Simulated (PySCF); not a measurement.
C5H6B (charge −1): NMR shielding calculation

System: C5H6B, charge −1.
Method: GIAO PBE0/pcSseg-1 NMR shielding, non-relativistic, gas phase (PySCF 2.14.0).

The geometry comes from this level: GFN2-xTB. Figures and captions count atoms from 1; the log counts them from 0 in places.

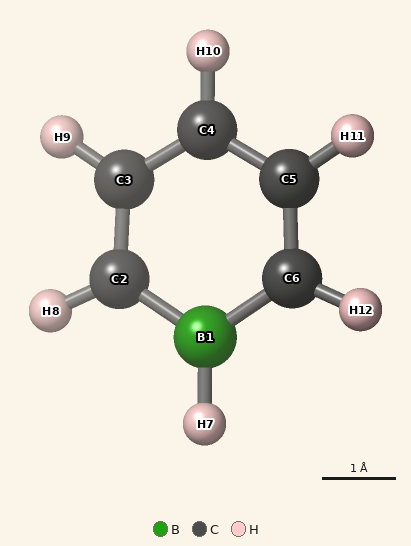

**Figure 1.** The structure as given in the input (ball-and-stick view, seen at a tilt; atoms are numbered from 1 in the order of the input).

**Results in brief**

| quantity | value |
| --- | --- |
| outcome | converged |
| total energy | −218.720451 hartree |
| HOMO | −0.47 eV |
| LUMO | 5.45 eV |
| isotropic shielding, B | 76.7 ppm |
| isotropic shielding, C | 52.3 to 74.7 ppm |
| isotropic shielding, H | 24.5 to 26.6 ppm |
| hardware | 1 CPU thread, shared host |
| wall time | 18 s |
| peak memory | 0.64 GiB |

**Input**
```
{"job": {"kind": "nmr", "xc": "PBE0", "basis": "pcSseg-1"}, "charge": -1, "multiplicity": 1}
B      1.015252     1.099445     0.032784
C      1.395439    -0.353489    -0.030704
C      0.418632    -1.328168    -0.060644
C     -0.935914    -1.013928    -0.034656
C     -1.358816     0.309563     0.024502
C     -0.464899     1.360559     0.058348
H      1.832037     1.984981     0.060908
H      2.432269    -0.713934    -0.055848
H      0.690236    -2.389869    -0.106927
H     -1.675882    -1.814994    -0.060420
H     -2.439808     0.494889     0.042848
H     -0.907347     2.364259     0.103783
```

The first line tells a small driver script what to run in PySCF; the rest is the geometry in Å.

Launch command:
```bash
OMP_NUM_THREADS=1 python <driver script> task.json out
```

**Output**
```
coarse grid: 10240 points
cycle   1  E = -218.5617775715  dE =  8.646e-01  |g| = 6.163e-01  |ddm| = 3.210e+00
cycle   2  E = -218.5016682069  dE =  6.011e-02  |g| = 7.970e-01  |ddm| = 1.884e+00
cycle   3  E = -218.6842770986  dE = -1.826e-01  |g| = 8.585e-02  |ddm| = 1.174e+00
cycle   4  E = -218.6855337500  dE = -1.257e-03  |g| = 5.112e-02  |ddm| = 1.221e-01
cycle   5  E = -218.6862240368  dE = -6.903e-04  |g| = 9.946e-03  |ddm| = 6.238e-02
cycle   6  E = -218.6862526474  dE = -2.861e-05  |g| = 3.096e-03  |ddm| = 1.483e-02
cycle   7  E = -218.6862554625  dE = -2.815e-06  |g| = 1.743e-04  |ddm| = 3.158e-03
final grid: 99480 points
cycle   8  E = -218.7204372827  dE = -2.097e-05  |g| = 6.959e-03  |ddm| = 3.044e-02
cycle   9  E = -218.7204314190  dE =  5.864e-06  |g| = 8.507e-03  |ddm| = 1.651e-02
cycle  10  E = -218.7204510317  dE = -1.961e-05  |g| = 4.402e-04  |ddm| = 8.773e-03
cycle  11  E = -218.7204510759  dE = -4.419e-08  |g| = 2.465e-04  |ddm| = 8.127e-04
cycle  12  E = -218.7204510941  dE = -1.819e-08  |g| = 6.188e-05  |ddm| = 3.214e-04
cycle  13  E = -218.7204510950  dE = -8.910e-10  |g| = 1.905e-05  |ddm| = 6.524e-05
```

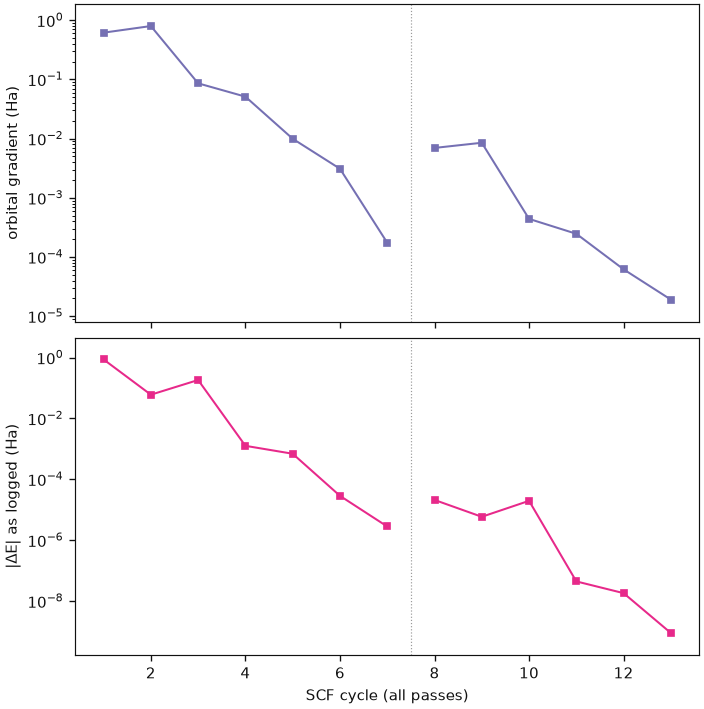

**Figure 2.** Convergence of the self-consistent field: orbital gradient and size of the energy change against the SCF cycle. The dotted line marks the change from a coarse to the final integration grid. The first 7 cycles use a coarse grid, the final grid takes over at cycle 8, and the field converges after 13 cycles in all.

```
converged SCF energy = -218.7204510950

GIAO shielding tensors (ppm)
atom      isotropic    diamagn.    paramagn.     s11        s22        s33       span
  0 B       76.683     191.885    -115.203     19.870     71.545    138.633    118.763
  1 C       54.262     252.611    -198.350    -79.170     63.853    178.102    257.273
  2 C       52.347     252.713    -200.366    -63.735     58.785    161.993    225.728
  3 C       74.668     254.780    -180.112    -27.553     91.163    160.394    187.948
  4 C       52.341     252.723    -200.381    -63.769     58.822    161.970    225.739
  5 C       54.259     252.610    -198.351    -79.198     63.857    178.118    257.316
  6 H       26.611      30.811      -4.199     25.398     25.778     28.658      3.260
  7 H       24.829      31.140      -6.311     23.053     23.416     28.017      4.964
  8 H       24.485      31.416      -6.931     21.233     24.764     27.457      6.224
  9 H       25.705      32.378      -6.673     22.604     26.373     28.139      5.535
 10 H       24.483      31.417      -6.934     21.235     24.761     27.454      6.219
 11 H       24.831      31.147      -6.316     23.052     23.417     28.022      4.970
```

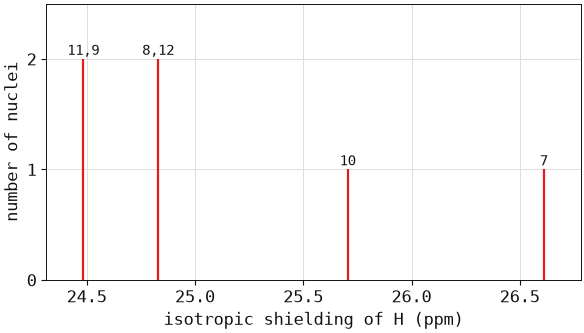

**Figure 3.** Isotropic shieldings of the hydrogen nuclei in this fixed geometry, labelled by atom number; shielding grows to the right, so chemical shift grows to the left. The least shielded is H11 (24.5 ppm), the most shielded H7 (26.6 ppm).

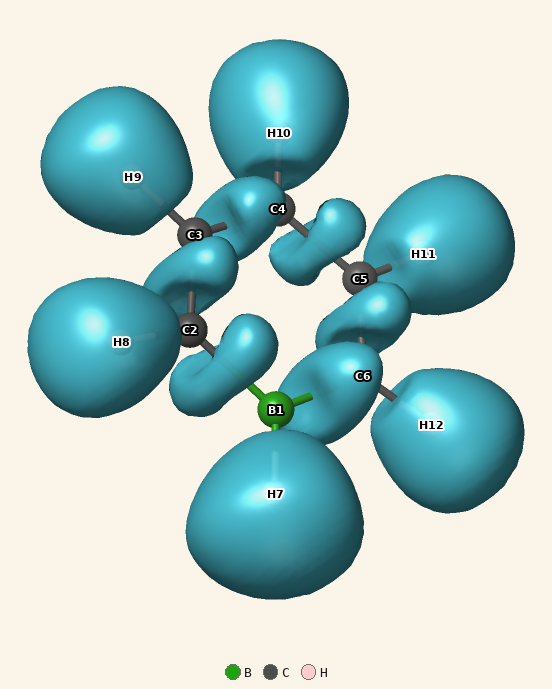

**Figure 4.** Isosurface of the ELF at 0.75 (cyan), seen at a tilt. Core shells and regions of very low density are left out. Values along the shortest contacts: C–C (1.38 Å): the ELF peaks at about 0.95 between the atoms, which marks localised, shared-pair bonding. C–B (1.50 Å): the ELF peaks at about 0.95 between the atoms, as expected for localised, shared-pair bonding.

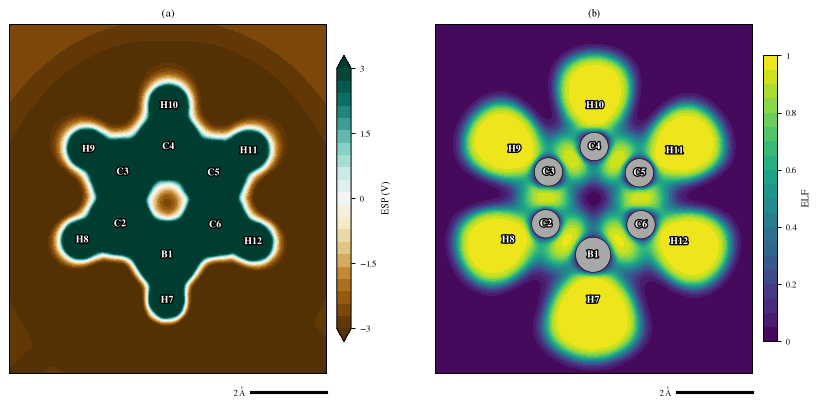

**Figure 5.** (a) electrostatic potential; (b) electron localisation function on the molecular plane. Grey discs, where drawn, cover atomic cores. C–B (1.50 Å): the ELF peaks at about 0.95 between the atoms, which marks localised, shared-pair bonding. B–H (1.21 Å): the ELF climbs to about 1 towards the hydrogen; a covalent bond by its length.

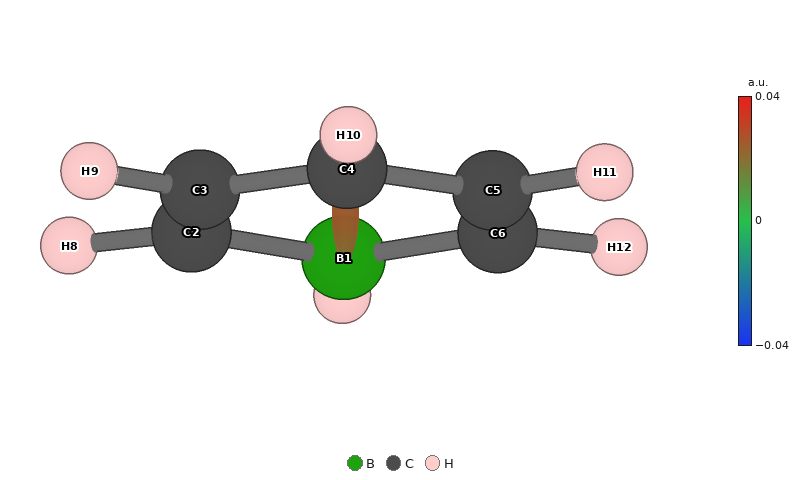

**Figure 6.** Non-covalent interaction (NCI) plot: the surface where the reduced density gradient is 0.4, for densities under 0.05 a.u., coloured by sign(λ₂)ρ; seen from the side.

Hardware: one thread of Intel Xeon Platinum 8375C. The machine was shared with other jobs.
